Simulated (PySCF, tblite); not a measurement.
# C₃H₅ClO₂: Lewis adducts, part 3 of 4

tblite 0.8.0 and PySCF 2.14.0. Atoms count from 0. Earlier steps stand in the parts before.

### Step 17. Harmonic vibrations (C3H5ClFO2−, [O-][C@](O)(F)CCCl): PBE0-D3(BJ)/ma-def2-SVP

What the job is given:

```
{"job": {"xc": "PBE0", "basis": "ma-def2-SVP", "d3": "d3bj", "grid": 2, "kind": "hessian"}, "charge": -1, "multiplicity": 1}
O      1.492264     0.860706     0.766338
C      1.150045     0.114155    -0.184160
O      2.067001    -0.916196    -0.517618
C     -0.255173    -0.528316    -0.141817
C     -1.278329     0.551639     0.069890
Cl    -2.960194    -0.112239     0.312769
H      2.878029    -0.585585    -0.111986
H     -0.451274    -1.088756    -1.067495
H     -0.263344    -1.234049     0.703639
H     -1.043923     1.134050     0.968790
H     -1.342289     1.221304    -0.794853
F      1.063431     0.904024    -1.510332
```

The log of the run:

```text
coarse grid: 11240 points
cycle   1  E = -826.6336630744  dE =  7.035e-01  |g| = 1.067e+00  |ddm| = 3.911e+00
cycle   2  E = -826.2343074938  dE =  3.994e-01  |g| = 1.792e+00  |ddm| = 5.506e+00
cycle   3  E = -826.8445127886  dE = -6.102e-01  |g| = 2.620e-01  |ddm| = 4.757e+00
cycle   4  E = -826.8568271024  dE = -1.231e-02  |g| = 8.312e-02  |ddm| = 4.005e-01
cycle   5  E = -826.8579584627  dE = -1.131e-03  |g| = 2.212e-02  |ddm| = 1.082e-01
cycle   6  E = -826.8580574994  dE = -9.904e-05  |g| = 5.481e-03  |ddm| = 3.249e-02
cycle   7  E = -826.8580631116  dE = -5.612e-06  |g| = 1.864e-03  |ddm| = 8.864e-03
final grid: 106256 points
cycle   8  E = -826.9645015427  dE = -2.731e-05  |g| = 9.745e-03  |ddm| = 6.020e-02
cycle   9  E = -826.9644744503  dE =  2.709e-05  |g| = 1.529e-02  |ddm| = 2.680e-02
cycle  10  E = -826.9645203860  dE = -4.594e-05  |g| = 1.439e-03  |ddm| = 1.810e-02
cycle  11  E = -826.9645207810  dE = -3.950e-07  |g| = 3.348e-04  |ddm| = 1.963e-03
cycle  12  E = -826.9645208014  dE = -2.038e-08  |g| = 8.724e-05  |ddm| = 5.485e-04
cycle  13  E = -826.9645208030  dE = -1.610e-09  |g| = 2.025e-05  |ddm| = 1.458e-04
cycle  14  E = -826.9645208031  dE = -8.390e-11  |g| = 7.242e-06  |ddm| = 4.385e-05
converged SCF energy = -826.9645208031

mode    cm-1
  1      77.0
  2     100.2
  3     151.4
  4     252.3
  5     317.5
  6     357.5
  7     375.0
  8     433.1
  9     505.3
 10     608.2
 11     665.3
 12     714.0
 13     788.5
 14     907.5
 15     995.4
 16    1044.6
 17    1107.2
 18    1126.1
 19    1213.4
 20    1256.5
 21    1276.1
 22    1332.1
 23    1454.3
 24    1462.5
 25    1570.6
 26    3081.3
 27    3136.8
 28    3147.0
 29    3219.9
 30    3851.6
ZPE 218.487  H(298)-E 241.344  G(298)-E 132.970 kJ/mol  S 363.49 J/(mol K)
```

It took 6.8 min on 1 thread of Arm Neoverse V1, shared host; peak memory 2.2 GiB.

Zero-point energy 218.49 kJ/mol (xTB gave 209.77).

### Step 18. Single point (C3H5ClFO2−, [O-][C@](O)(F)CCCl): wB97X-D3(BJ)/ma-def2-TZVP

Geometry: PBE0-D3(BJ)/ma-def2-SVP.

The job, as its differences from that of step 17:

```diff
@@ -1,2 +1,2 @@
-{"job": {"xc": "PBE0", "basis": "ma-def2-SVP", "d3": "d3bj", "grid": 2, "kind": "hessian"}, "charge": -1, "multiplicity": 1}
+{"job": {"kind": "sp", "xc": "wB97X", "basis": "ma-def2-TZVP", "d3": "d3bj", "grid": 2}, "charge": -1, "multiplicity": 1}
 O      1.492264     0.860706     0.766338
```

The log of the run:

```text
coarse grid: 11240 points
cycle   1  E = -827.8906995375  dE =  8.875e-01  |g| = 1.208e+00  |ddm| = 2.493e+00
cycle   2  E = -827.8409810308  dE =  4.972e-02  |g| = 1.434e+00  |ddm| = 2.169e+00
cycle   3  E = -828.1610807044  dE = -3.201e-01  |g| = 1.014e-01  |ddm| = 1.111e+00
cycle   4  E = -828.1624013470  dE = -1.321e-03  |g| = 6.350e-02  |ddm| = 1.762e-01
cycle   5  E = -828.1631020509  dE = -7.007e-04  |g| = 1.253e-02  |ddm| = 6.189e-02
cycle   6  E = -828.1631368481  dE = -3.480e-05  |g| = 4.620e-03  |ddm| = 2.265e-02
cycle   7  E = -828.1631419191  dE = -5.071e-06  |g| = 1.545e-03  |ddm| = 9.802e-03
final grid: 106256 points
cycle   8  E = -828.1586771401  dE = -7.097e-05  |g| = 8.419e-03  |ddm| = 5.763e-02
cycle   9  E = -828.1586753667  dE =  1.773e-06  |g| = 8.617e-03  |ddm| = 9.429e-03
cycle  10  E = -828.1586854983  dE = -1.013e-05  |g| = 1.219e-03  |ddm| = 4.929e-03
cycle  11  E = -828.1586857025  dE = -2.042e-07  |g| = 2.323e-04  |ddm| = 1.038e-03
cycle  12  E = -828.1586857133  dE = -1.081e-08  |g| = 1.360e-04  |ddm| = 5.133e-04
cycle  13  E = -828.1586857168  dE = -3.481e-09  |g| = 2.449e-05  |ddm| = 2.270e-04
converged SCF energy = -828.1586857168
```

Run time: 18 s. Hardware: 1 thread of Arm Neoverse V1, shared host; peak memory 1.1 GiB.

### Step 19. Single point (C3H5ClFO2−, [O-][C@](O)(F)CCCl): wB97X-D3(BJ)/ma-def2-TZVP in dichloromethane

Geometry: PBE0-D3(BJ)/ma-def2-SVP.

The job, as its differences from that of step 18:

```diff
@@ -1,2 +1,2 @@
-{"job": {"kind": "sp", "xc": "wB97X", "basis": "ma-def2-TZVP", "d3": "d3bj", "grid": 2}, "charge": -1, "multiplicity": 1}
+{"job": {"kind": "sp", "xc": "wB97X", "basis": "ma-def2-TZVP", "d3": "d3bj", "grid": 2, "solvent": "dichloromethane"}, "charge": -1, "multiplicity": 1}
 O      1.492264     0.860706     0.766338
```

The log of the run:

```text
final grid: 106256 points
cycle   1  E = -828.2427197563  dE = -1.798e-03  |g| = 2.757e-02  |ddm| = 4.749e-01
cycle   2  E = -828.2428744743  dE = -1.547e-04  |g| = 2.287e-02  |ddm| = 1.164e-01
cycle   3  E = -828.2429651509  dE = -9.068e-05  |g| = 5.039e-03  |ddm| = 2.442e-02
cycle   4  E = -828.2429738752  dE = -8.724e-06  |g| = 2.797e-03  |ddm| = 2.157e-02
cycle   5  E = -828.2429760061  dE = -2.131e-06  |g| = 4.929e-04  |ddm| = 8.262e-03
cycle   6  E = -828.2429760832  dE = -7.707e-08  |g| = 2.207e-04  |ddm| = 1.289e-03
cycle   7  E = -828.2429760950  dE = -1.175e-08  |g| = 7.083e-05  |ddm| = 4.449e-04
cycle   8  E = -828.2429760968  dE = -1.830e-09  |g| = 1.910e-05  |ddm| = 3.030e-04
converged SCF energy = -828.2429760968
```

It took 17 s on 1 thread of Arm Neoverse V1, shared host; peak memory 1.4 GiB.

### Step 20. Single point (F−): wB97X-D3(BJ)/ma-def2-TZVP in dichloromethane

Geometry: atom.

What the job is given:

```
{"job": {"kind": "sp", "xc": "wB97X", "basis": "ma-def2-TZVP", "d3": "d3bj", "grid": 2, "solvent": "dichloromethane"}, "charge": -1, "multiplicity": 1}
F      0.000000     0.000000     0.000000
```

The log of the run:

```text
final grid: 11608 points
cycle   1  E = -100.0262049707  dE = -9.453e-04  |g| = 3.446e-02  |ddm| = 9.168e-02
cycle   2  E = -100.0261798793  dE =  2.509e-05  |g| = 4.019e-02  |ddm| = 3.205e-02
cycle   3  E = -100.0264020360  dE = -2.222e-04  |g| = 3.311e-03  |ddm| = 1.473e-02
cycle   4  E = -100.0264050434  dE = -3.007e-06  |g| = 8.460e-05  |ddm| = 5.725e-03
cycle   5  E = -100.0264050445  dE = -1.106e-09  |g| = 5.299e-06  |ddm| = 6.363e-05
converged SCF energy = -100.0264050445
```

It took 0.1 s on 1 thread of Arm Neoverse V1, shared host.

### Step 21. Lewis adducts: wB97X-D3(BJ)/ma-def2-TZVP

This step combines the energies above: geometries from PBE0-D3(BJ)/ma-def2-SVP, zero-point and thermal terms from PBE0-D3(BJ)/ma-def2-SVP.

What the job is given:

```
{"job": {"kind": "la", "atoms": [1], "partners": ["H-", "F-"], "geom": {"xc": "PBE0", "basis": "ma-def2-SVP", "d3": "d3bj", "grid": 1}, "hess": 1, "level": {"xc": "wB97X", "basis": "ma-def2-TZVP", "d3": "d3bj", "solvents": ["dichloromethane"]}}, "charge": 0, "multiplicity": 1}
O      1.481413     1.127791     0.258258
C      1.146941     0.023482    -0.086798
O      2.022507    -0.913993    -0.468064
C     -0.271722    -0.472974    -0.146920
C     -1.253506     0.588370     0.295515
Cl    -2.930340    -0.030481     0.213049
H      2.908506    -0.525738    -0.406600
H     -0.480239    -0.803373    -1.177449
H     -0.352673    -1.376765     0.478237
H     -1.071431     0.899726     1.331552
H     -1.201345     1.478193    -0.343929
```

Output (the driver's rows laid out field by field):

```text
Lewis adducts, wB97X-D3(BJ)/ma-def2-TZVP // PBE0-D3(BJ)/ma-def2-SVP

row 1
  formula                 C3H6ClO2
  charge                  -1
  multiplicity            1
  smiles                  [O-][C@H](O)CCCl
  kept                    yes
  pieces                  1
  point_group             C1
  partner                 H-
  start_atom              1
  bound_to                1 C 1.139
  nearest                 1 C 1.139
  parent_bonds_kept       yes
  electronic              187.91
  enthalpy                172.32
  free_energy             142.09
  solution                dichloromethane 72.87
  partner_charge          0.007

row 2
  formula                 C3H5ClFO2
  charge                  -1
  multiplicity            1
  smiles                  [O-][C@](O)(F)CCCl
  kept                    yes
  pieces                  1
  point_group             C1
  partner                 F-
  start_atom              1
  bound_to                1 C 1.546
  nearest                 1 C 1.546
  parent_bonds_kept       yes
  electronic              109.29
  enthalpy                110.75
  free_energy             74.03
  solution                dichloromethane -23.71
  partner_charge          -0.525
```

Run time: 20 min. Hardware: 1 thread of Arm Neoverse V1, shared host.

Some single points behind these values are not shown above.

Energy given off on binding (kJ/mol, gas phase, 298 K for the thermal columns):

```csv
partner,nearest atom,electronic,enthalpy,free energy
H-,"C1, 1.14 Å",187.9,172.3,142.1
F-,"C1, 1.55 Å",109.3,110.8,74.0
```

Enthalpies in a continuum (kJ/mol, same sign): dichloromethane: H- 72.9, F- -23.7.

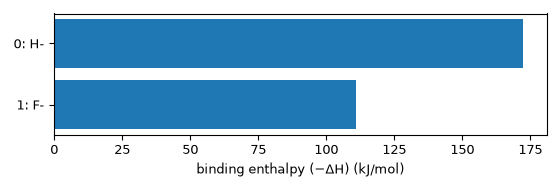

Energy given off on binding, as enthalpies.

### Step 22. Single point (C3H5ClO2): wB97X-D3(BJ)/6-31G*

Geometry: PBE0-D3(BJ)/ma-def2-SVP.

The job, as its differences from that of step 21:

```diff
@@ -1,2 +1,2 @@
-{"job": {"kind": "la", "atoms": [1], "partners": ["H-", "F-"], "geom": {"xc": "PBE0", "basis": "ma-def2-SVP", "d3": "d3bj", "grid": 1}, "hess": 1, "level": {"xc": "wB97X", "basis": "ma-def2-TZVP", "d3": "d3bj", "solvents": ["dichloromethane"]}}, "charge": 0, "multiplicity": 1}
+{"job": {"kind": "sp", "xc": "wB97X", "basis": "6-31G*", "d3": "d3bj", "grid": 2}, "charge": 0, "multiplicity": 1}
 O      1.481413     1.127791     0.258258
```

The log of the run:

```text
coarse grid: 10160 points
cycle   1  E = -727.9301617655  dE =  1.073e+00  |g| = 9.587e-01  |ddm| = 3.106e+00
cycle   2  E = -727.8783593309  dE =  5.180e-02  |g| = 1.174e+00  |ddm| = 1.573e+00
cycle   3  E = -728.1235357416  dE = -2.452e-01  |g| = 1.212e-01  |ddm| = 8.506e-01
cycle   4  E = -728.1259903635  dE = -2.455e-03  |g| = 5.797e-02  |ddm| = 1.236e-01
cycle   5  E = -728.1266532058  dE = -6.628e-04  |g| = 9.497e-03  |ddm| = 4.952e-02
cycle   6  E = -728.1266828577  dE = -2.965e-05  |g| = 3.384e-03  |ddm| = 1.674e-02
cycle   7  E = -728.1266868553  dE = -3.998e-06  |g| = 1.093e-03  |ddm| = 6.265e-03
final grid: 94648 points
cycle   8  E = -728.0616790795  dE = -1.846e-05  |g| = 5.984e-03  |ddm| = 1.588e-02
cycle   9  E = -728.0616782015  dE =  8.780e-07  |g| = 6.739e-03  |ddm| = 8.586e-03
cycle  10  E = -728.0616861563  dE = -7.955e-06  |g| = 5.877e-04  |ddm| = 4.366e-03
cycle  11  E = -728.0616862219  dE = -6.554e-08  |g| = 2.670e-04  |ddm| = 5.748e-04
cycle  12  E = -728.0616862365  dE = -1.463e-08  |g| = 6.562e-05  |ddm| = 2.835e-04
cycle  13  E = -728.0616862380  dE = -1.494e-09  |g| = 1.490e-05  |ddm| = 1.062e-04
converged SCF energy = -728.0616862380
```

It took 3.1 s on 1 thread of Arm Neoverse V1, shared host; peak memory 0.55 GiB.

### Step 23. Single point (C3H6ClO2−): wB97X-D3(BJ)/6-31G*

Geometry: PBE0-D3(BJ)/ma-def2-SVP.

What the job is given:

```
{"job": {"kind": "sp", "xc": "wB97X", "basis": "6-31G*", "d3": "d3bj", "grid": 2}, "charge": -1, "multiplicity": 1}
O      1.417304     1.277411    -0.108443
C      1.178109     0.070349     0.319184
O      2.202448    -0.893124    -0.121340
C     -0.181446    -0.522769    -0.163264
C     -1.267924     0.429400     0.237647
Cl    -2.948367    -0.128109    -0.233677
H      2.749157    -0.294175    -0.646248
H     -0.135950    -0.617689    -1.260629
H     -0.345590    -1.524250     0.270865
H     -1.313161     0.567672     1.327275
H     -1.118234     1.403830    -0.242082
H      1.181104    -0.048217     1.452005
```

The log of the run:

```text
coarse grid: 10776 points
cycle   1  E = -728.4746510267  dE =  7.550e-01  |g| = 1.076e+00  |ddm| = 3.112e+00
cycle   2  E = -728.4440809654  dE =  3.057e-02  |g| = 1.200e+00  |ddm| = 2.466e+00
cycle   3  E = -728.7094286390  dE = -2.653e-01  |g| = 1.084e-01  |ddm| = 1.387e+00
cycle   4  E = -728.7113987286  dE = -1.970e-03  |g| = 5.013e-02  |ddm| = 1.320e-01
cycle   5  E = -728.7119014255  dE = -5.027e-04  |g| = 1.071e-02  |ddm| = 5.527e-02
cycle   6  E = -728.7119304433  dE = -2.902e-05  |g| = 2.723e-03  |ddm| = 1.717e-02
cycle   7  E = -728.7119332745  dE = -2.831e-06  |g| = 7.435e-04  |ddm| = 5.995e-03
final grid: 100024 points
cycle   8  E = -728.6481293357  dE = -2.293e-05  |g| = 5.992e-03  |ddm| = 1.578e-02
cycle   9  E = -728.6481298121  dE = -4.765e-07  |g| = 6.203e-03  |ddm| = 1.003e-02
cycle  10  E = -728.6481368420  dE = -7.030e-06  |g| = 3.675e-04  |ddm| = 4.837e-03
cycle  11  E = -728.6481368799  dE = -3.789e-08  |g| = 2.119e-04  |ddm| = 6.483e-04
cycle  12  E = -728.6481368913  dE = -1.140e-08  |g| = 8.326e-05  |ddm| = 3.679e-04
cycle  13  E = -728.6481368931  dE = -1.764e-09  |g| = 1.258e-05  |ddm| = 1.145e-04
converged SCF energy = -728.6481368931
```

Run time: 3.4 s. Hardware: 1 thread of Arm Neoverse V1, shared host; peak memory 0.57 GiB.

### Step 24. Single point (C3H6ClO2−): wB97X-D3(BJ)/6-31G* in water

Geometry: PBE0-D3(BJ)/ma-def2-SVP.

The job, as its differences from that of step 23:

```diff
@@ -1,2 +1,2 @@
-{"job": {"kind": "sp", "xc": "wB97X", "basis": "6-31G*", "d3": "d3bj", "grid": 2}, "charge": -1, "multiplicity": 1}
+{"job": {"kind": "sp", "xc": "wB97X", "basis": "6-31G*", "d3": "d3bj", "grid": 2, "solvent": "water"}, "charge": -1, "multiplicity": 1}
 O      1.417304     1.277411    -0.108443
```

The log of the run:

```text
final grid: 100024 points
cycle   1  E = -728.7435933023  dE = -1.843e-03  |g| = 3.004e-02  |ddm| = 2.331e-01
cycle   2  E = -728.7437407552  dE = -1.475e-04  |g| = 2.263e-02  |ddm| = 5.386e-02
cycle   3  E = -728.7438434543  dE = -1.027e-04  |g| = 5.661e-03  |ddm| = 2.833e-02
cycle   4  E = -728.7438522859  dE = -8.832e-06  |g| = 2.072e-03  |ddm| = 1.150e-02
cycle   5  E = -728.7438535644  dE = -1.279e-06  |g| = 2.551e-04  |ddm| = 4.086e-03
cycle   6  E = -728.7438535935  dE = -2.903e-08  |g| = 1.373e-04  |ddm| = 6.934e-04
cycle   7  E = -728.7438535992  dE = -5.767e-09  |g| = 3.964e-05  |ddm| = 2.416e-04
converged SCF energy = -728.7438535992
```

Wall time 3.3 s (1 thread of Arm Neoverse V1, shared host); peak memory 0.65 GiB.

### Step 25. Single point (C₃H₅ClO₂): wB97X-D3(BJ)/6-31G* in water

Geometry: PBE0-D3(BJ)/ma-def2-SVP.

What the job is given:

```
{"job": {"kind": "sp", "xc": "wB97X", "basis": "6-31G*", "d3": "d3bj", "grid": 2, "solvent": "water"}, "charge": 0, "multiplicity": 1}
O      1.481413     1.127791     0.258258
C      1.146941     0.023482    -0.086798
O      2.022507    -0.913993    -0.468064
C     -0.271722    -0.472974    -0.146920
C     -1.253506     0.588370     0.295515
Cl    -2.930340    -0.030481     0.213049
H      2.908506    -0.525738    -0.406600
H     -0.480239    -0.803373    -1.177449
H     -0.352673    -1.376765     0.478237
H     -1.071431     0.899726     1.331552
H     -1.201345     1.478193    -0.343929
```

The log of the run:

```text
final grid: 94648 points
cycle   1  E = -728.0738014283  dE = -8.732e-04  |g| = 2.757e-02  |ddm| = 1.331e-01
cycle   2  E = -728.0738311607  dE = -2.973e-05  |g| = 2.809e-02  |ddm| = 4.175e-02
cycle   3  E = -728.0739775443  dE = -1.464e-04  |g| = 4.144e-03  |ddm| = 2.000e-02
cycle   4  E = -728.0739829591  dE = -5.415e-06  |g| = 1.712e-03  |ddm| = 7.933e-03
cycle   5  E = -728.0739837727  dE = -8.136e-07  |g| = 4.053e-04  |ddm| = 2.458e-03
cycle   6  E = -728.0739838218  dE = -4.913e-08  |g| = 9.250e-05  |ddm| = 6.175e-04
cycle   7  E = -728.0739838258  dE = -4.045e-09  |g| = 4.632e-05  |ddm| = 2.238e-04
converged SCF energy = -728.0739838258
```

Wall time 3 s (1 thread of Arm Neoverse V1, shared host); peak memory 0.61 GiB.

### Step 26. Single point (C₃H₅ClFO₂−, [O-][C@](O)(F)CCCl): wB97X-D3(BJ)/6-31G*

Geometry: PBE0-D3(BJ)/ma-def2-SVP.

What the job is given:

```
{"job": {"kind": "sp", "xc": "wB97X", "basis": "6-31G*", "d3": "d3bj", "grid": 2}, "charge": -1, "multiplicity": 1}
O      1.492264     0.860706     0.766338
C      1.150045     0.114155    -0.184160
O      2.067001    -0.916196    -0.517618
C     -0.255173    -0.528316    -0.141817
C     -1.278329     0.551639     0.069890
Cl    -2.960194    -0.112239     0.312769
H      2.878029    -0.585585    -0.111986
H     -0.451274    -1.088756    -1.067495
H     -0.263344    -1.234049     0.703639
H     -1.043923     1.134050     0.968790
H     -1.342289     1.221304    -0.794853
F      1.063431     0.904024    -1.510332
```

The log of the run:

```text
coarse grid: 11240 points
cycle   1  E = -827.7210165479  dE =  9.127e-01  |g| = 1.185e+00  |ddm| = 3.187e+00
cycle   2  E = -827.7146328193  dE =  6.384e-03  |g| = 1.272e+00  |ddm| = 1.889e+00
cycle   3  E = -827.9891922877  dE = -2.746e-01  |g| = 9.734e-02  |ddm| = 9.421e-01
cycle   4  E = -827.9908463939  dE = -1.654e-03  |g| = 4.312e-02  |ddm| = 1.048e-01
cycle   5  E = -827.9912085603  dE = -3.622e-04  |g| = 1.236e-02  |ddm| = 4.405e-02
cycle   6  E = -827.9912417422  dE = -3.318e-05  |g| = 2.832e-03  |ddm| = 1.570e-02
cycle   7  E = -827.9912442107  dE = -2.469e-06  |g| = 9.245e-04  |ddm| = 4.709e-03
final grid: 106256 points
cycle   8  E = -827.9317526694  dE = -2.524e-05  |g| = 6.057e-03  |ddm| = 1.699e-02
cycle   9  E = -827.9317525790  dE =  9.041e-08  |g| = 6.460e-03  |ddm| = 9.327e-03
cycle  10  E = -827.9317598147  dE = -7.236e-06  |g| = 4.526e-04  |ddm| = 4.547e-03
cycle  11  E = -827.9317598570  dE = -4.234e-08  |g| = 2.231e-04  |ddm| = 5.960e-04
cycle  12  E = -827.9317598685  dE = -1.150e-08  |g| = 7.379e-05  |ddm| = 2.956e-04
cycle  13  E = -827.9317598699  dE = -1.377e-09  |g| = 1.199e-05  |ddm| = 9.958e-05
converged SCF energy = -827.9317598699
```

It took 4.4 s on 1 thread of Arm Neoverse V1, shared host; peak memory 0.64 GiB.

### Step 27. Single point (F−): wB97X-D3(BJ)/6-31G*

Geometry: atom.

What the job is given:

```
{"job": {"kind": "sp", "xc": "wB97X", "basis": "6-31G*", "d3": "d3bj", "grid": 2}, "charge": -1, "multiplicity": 1}
F      0.000000     0.000000     0.000000
```

The log of the run:

```text
coarse grid: 1088 points
cycle   1  E = -99.6369020830  dE = -1.211e-01  |g| = 8.982e-01  |ddm| = 4.282e-01
cycle   2  E = -99.6699328516  dE = -3.303e-02  |g| = 7.798e-01  |ddm| = 8.509e-01
cycle   3  E = -99.7561363490  dE = -8.620e-02  |g| = 5.849e-03  |ddm| = 3.873e-01
cycle   4  E = -99.7561411367  dE = -4.788e-06  |g| = 8.729e-05  |ddm| = 2.945e-03
final grid: 11608 points
cycle   5  E = -99.7609555108  dE = -1.954e-06  |g| = 1.662e-03  |ddm| = 2.562e-03
cycle   6  E = -99.7609556329  dE = -1.221e-07  |g| = 1.333e-03  |ddm| = 1.524e-03
cycle   7  E = -99.7609558881  dE = -2.552e-07  |g| = 4.169e-05  |ddm| = 6.861e-04
cycle   8  E = -99.7609558884  dE = -2.606e-10  |g| = 3.030e-07  |ddm| = 2.991e-05
converged SCF energy = -99.7609558884
```

Wall time 0.07 s (1 thread of Arm Neoverse V1, shared host).

### Step 28. Single point (C3H5ClFO2−, [O-][C@](O)(F)CCCl): wB97X-D3(BJ)/6-31G* in water

Geometry: PBE0-D3(BJ)/ma-def2-SVP.

What the job is given:

```
{"job": {"kind": "sp", "xc": "wB97X", "basis": "6-31G*", "d3": "d3bj", "grid": 2, "solvent": "water"}, "charge": -1, "multiplicity": 1}
O      1.492264     0.860706     0.766338
C      1.150045     0.114155    -0.184160
O      2.067001    -0.916196    -0.517618
C     -0.255173    -0.528316    -0.141817
C     -1.278329     0.551639     0.069890
Cl    -2.960194    -0.112239     0.312769
H      2.878029    -0.585585    -0.111986
H     -0.451274    -1.088756    -1.067495
H     -0.263344    -1.234049     0.703639
H     -1.043923     1.134050     0.968790
H     -1.342289     1.221304    -0.794853
F      1.063431     0.904024    -1.510332
```

The log of the run:

```text
final grid: 106256 points
cycle   1  E = -828.0272100551  dE = -1.659e-03  |g| = 2.518e-02  |ddm| = 1.853e-01
cycle   2  E = -828.0273492768  dE = -1.392e-04  |g| = 1.539e-02  |ddm| = 4.550e-02
cycle   3  E = -828.0274005169  dE = -5.124e-05  |g| = 5.248e-03  |ddm| = 1.884e-02
cycle   4  E = -828.0274071416  dE = -6.625e-06  |g| = 1.973e-03  |ddm| = 8.332e-03
cycle   5  E = -828.0274081983  dE = -1.057e-06  |g| = 2.286e-04  |ddm| = 3.367e-03
cycle   6  E = -828.0274082187  dE = -2.035e-08  |g| = 1.016e-04  |ddm| = 4.744e-04
cycle   7  E = -828.0274082219  dE = -3.156e-09  |g| = 3.328e-05  |ddm| = 1.711e-04
converged SCF energy = -828.0274082219
```

It took 4.2 s on 1 thread of Arm Neoverse V1, shared host; peak memory 0.71 GiB.

### Step 29. Single point (F−): wB97X-D3(BJ)/6-31G* in water

Geometry: atom.

What the job is given:

```
{"job": {"kind": "sp", "xc": "wB97X", "basis": "6-31G*", "d3": "d3bj", "grid": 2, "solvent": "water"}, "charge": -1, "multiplicity": 1}
F      0.000000     0.000000     0.000000
```

The log of the run:

```text
final grid: 11608 points
cycle   1  E = -99.9087820856  dE = -4.504e-09  |g| = 2.256e-04  |ddm| = 2.474e-04
cycle   2  E = -99.9087820877  dE = -2.078e-09  |g| = 1.883e-04  |ddm| = 2.085e-04
cycle   3  E = -99.9087820928  dE = -5.058e-09  |g| = 1.436e-06  |ddm| = 9.503e-05
converged SCF energy = -99.9087820928
```

Wall time 0.06 s (1 thread of Arm Neoverse V1, shared host).

(Part 3 of 4 ends here.)
